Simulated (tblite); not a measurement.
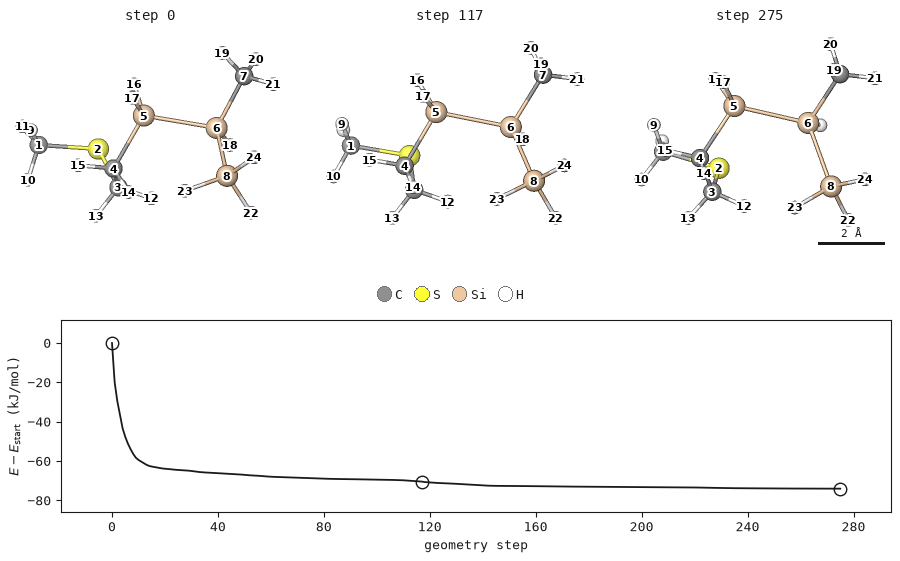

Frames of a relaxation of C4H16SSi3, marked on the history of the run. Style: ball-and-stick. Shown at a tilt.

These are results of tblite, GFN2-xTB geometry optimisation, gas phase, not measurements. 

What happens along the run?

Answer. The energy falls by 74.0 kJ/mol in 275 geometry steps. The atom that moves furthest after the best rigid fit is H11 (1.40 Å). Largest moves by element: H 1.40 Å, S 0.92 Å, C 0.82 Å, Si 0.80 Å. Some distances before and after: Si6–Si8 2.236 → 2.329 Å, Si5–Si6 2.261 → 2.327 Å, Si6–C7 1.849 → 1.910 Å, S2–Si5 3.286 → 3.246 Å. Bond angles that change, for instance: Si5–Si6–Si8 105.5° → 116.1°, C7–Si6–H18 113.2° → 104.8°, Si6–Si8–H22 105.8° → 113.5°. Among other motions, groups turn about Si6–C7 by about 35°, C4–Si5 by about 25°, Si5–Si6 by about 25°. Cost: 6.1 s on 1 thread of Arm Neoverse N1 (shared host). From step 0 to 117: H21 moves most (1.01 Å), energy −70.4 kJ/mol. From step 117 to 275: H22 moves most (0.87 Å), energy −3.60 kJ/mol.

| step | E − E(0), kJ/mol |
| --- | --- |
| 0 | 0.00 |
| 1 | -19.95 |
| 2 | -29.52 |
| 3 | -36.28 |
| 4 | -43.31 |
| 5 | -47.63 |
| 6 | -51.10 |
| 7 | -53.87 |
| 8 | -56.32 |
| 9 | -58.25 |
| 10 | -59.40 |
| 24 | -64.39 |
| 38 | -65.99 |
| 52 | -67.19 |
| 66 | -68.27 |
| 80 | -68.91 |
| 94 | -69.26 |
| 108 | -69.62 |
| 122 | -71.01 |
| 136 | -71.98 |
| 149 | -72.61 |
| 163 | -72.78 |
| 177 | -72.97 |
| 191 | -73.11 |
| 205 | -73.18 |
| 219 | -73.36 |
| 233 | -73.71 |
| 247 | -73.87 |
| 261 | -73.94 |
| 275 | -73.99 |
